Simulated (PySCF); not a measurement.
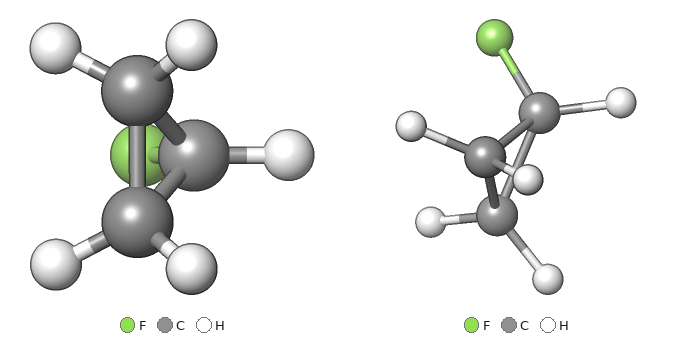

Both panels show the same species.

Count the atoms of each element.

Answer. C₃H₅F, 9 atoms: 3 carbon, 5 hydrogen and 1 fluorine.

Name functional groups in it.

Answer. Among them: C–F bond.

Does it have rings?

Answer. Independent rings (smallest set): 1 of 3 members.

More results for the same structure follow; atom numbers are the same in all pictures, views and colours differ. The geometry was computed by an optimisation with PBE0-D3(BJ)/def2-SVP. No frequency run is at hand to confirm it as a minimum.

## Geometry

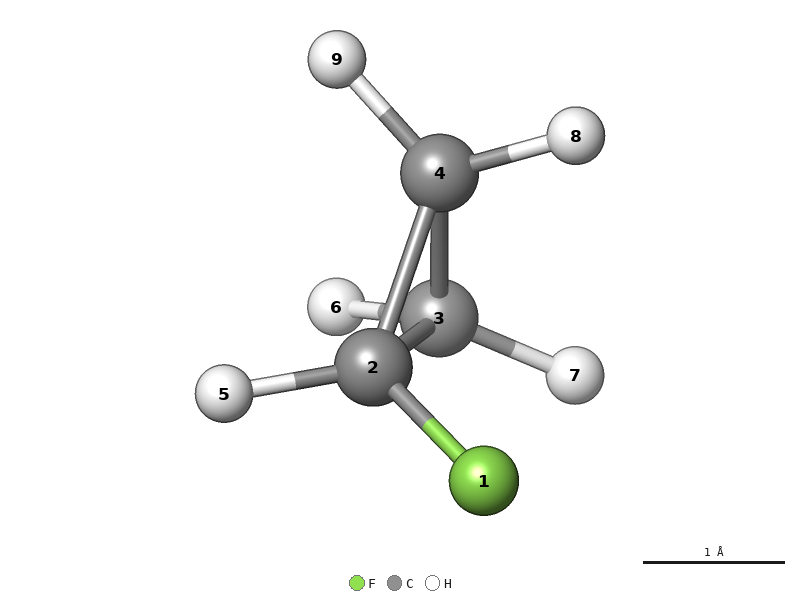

The atoms are numbered. No frequency run is at hand to confirm it as a minimum.

What is the dihedral angle F1–C2–C4–C3?

Answer. 108° in size, that is anticlinal.

## Levels of theory compared

No frequency run is at hand to confirm it as a minimum. Program: PySCF 2.14.0.

Compare HOMO energy (eV), dipole (D), HOMO–LUMO gap (eV) at these levels: B3LYP/pcSseg-2; B97-D/pcSseg-2; BLYP/pcSseg-2; BP86/pcSseg-2; KT2/pcSseg-2; KT3/pcSseg-2; LDA/pcSseg-2; OPBE/pcSseg-2; PBE/pcSseg-2; PBE0/pcSseg-2; mPW1PW91/pcSseg-2.

| level | HOMO energy (eV) | dipole (D) | HOMO–LUMO gap (eV) |
| --- | --- | --- | --- |
| B3LYP/pcSseg-2 | −7.99 | 1.73 | 8.47 |
| B97-D/pcSseg-2 | −6.72 | 1.62 | 6.93 |
| BLYP/pcSseg-2 | −6.64 | 1.64 | 6.70 |
| BP86/pcSseg-2 | −6.83 | 1.62 | 7.08 |
| KT2/pcSseg-2 | −6.80 | 1.63 | 7.00 |
| KT3/pcSseg-2 | −6.84 | 1.61 | 6.73 |
| LDA/pcSseg-2 | −6.90 | 1.68 | 6.93 |
| OPBE/pcSseg-2 | −6.69 | 1.55 | 6.76 |
| PBE/pcSseg-2 | −6.73 | 1.61 | 6.82 |
| PBE0/pcSseg-2 | −8.21 | 1.71 | 9.00 |
| mPW1PW91/pcSseg-2 | −8.24 | 1.72 | 8.97 |

## NMR shielding

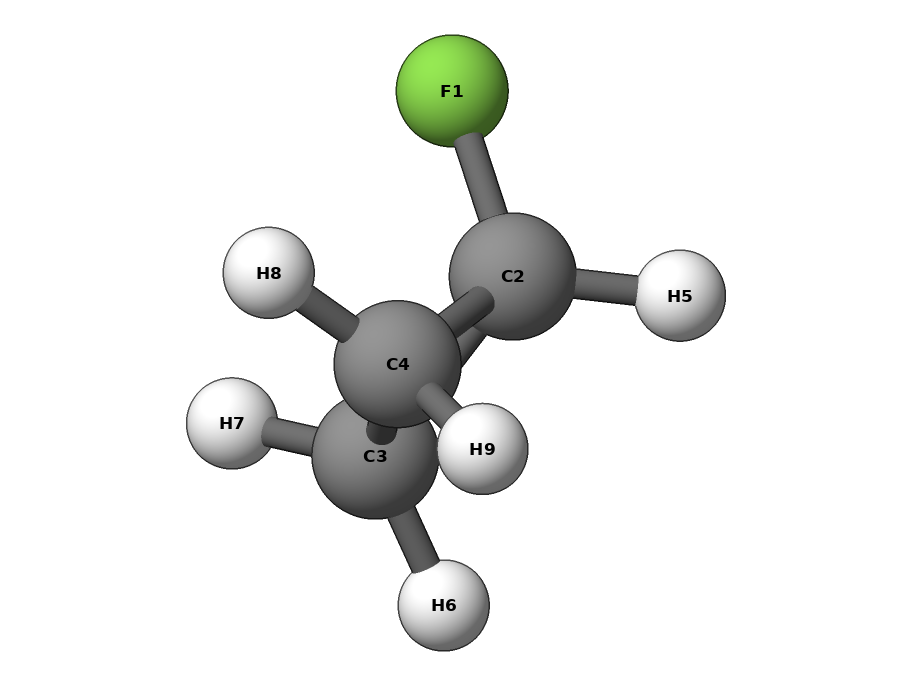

No frequency run is at hand to confirm it as a minimum. Method: GIAO mPW1PW91/pcSseg-2 NMR shielding, non-relativistic, gas phase (PySCF 2.14.0). Principal shieldings σ11 ≤ σ22 ≤ σ33, span Ω = σ33 − σ11, skew κ = 3(σiso − σ22)/Ω.

Give the shielding tensors of the F atoms.

```json
{"atom": "F1", "σ11": "361.9", "σ22": "405.4", "σ33": "463.5", "σiso": "410.3", "Ω": "101.6", "κ": "0.14"}
```

Shieldings and span in ppm.

## Ring current

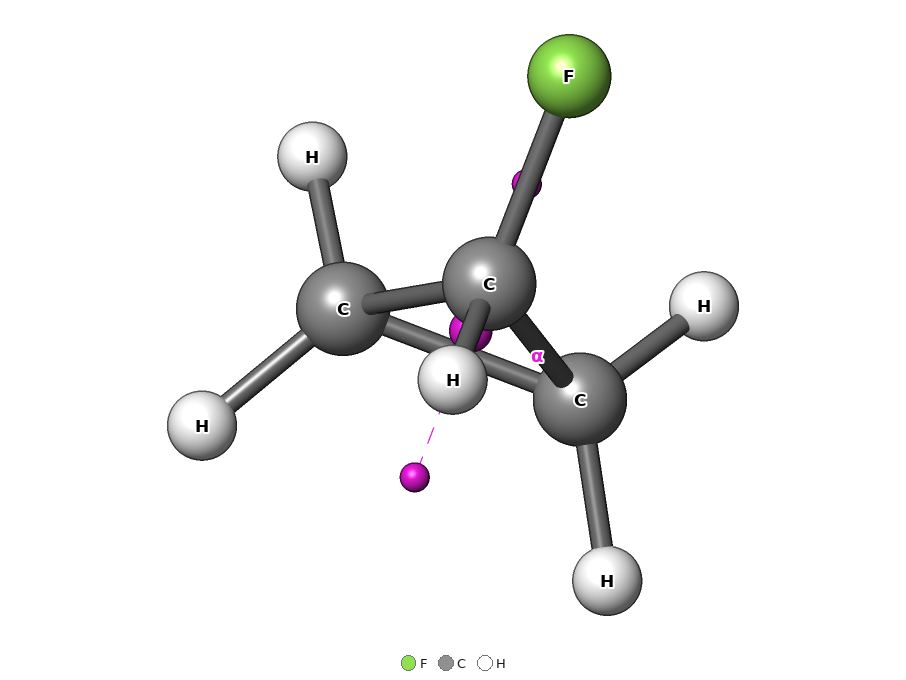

The small points mark where nucleus-independent chemical shifts (NICS) were computed: at the centre of each lettered ring and 1 Å above and below it. No frequency run is at hand to confirm it as a minimum. Level of theory: GIAO LDA/pcSseg-2 NMR shielding, non-relativistic, gas phase (PySCF 2.14.0).

Give NICS(0), NICS(1) and the out-of-plane component NICS(1)zz for each ring (means of the two sides).

```tsv
ring	members	NICS(0)	NICS(1)	NICS(1)zz
α	C3	−40.0	−8.5	−20.9
```

Values in ppm.

Run times: 12 timed runs behind this (inputs of 9 atoms) took 9.8 to 16 s of wall time each (median 16 s), on one thread of Arm Neoverse V2. Of these: PBE0-D3(BJ)/def2-SVP geometry optimisation, 9.8 s; B3LYP/pcSseg-2 NMR shielding, 11 s; LDA/pcSseg-2 NMR shielding, 12 s; BLYP/pcSseg-2 NMR shielding, 16 s; OPBE/pcSseg-2 NMR shielding, 16 s; PBE/pcSseg-2 NMR shielding, 16 s. This isn't a like-for-like benchmark. The hosts were shared, so the times are rough.
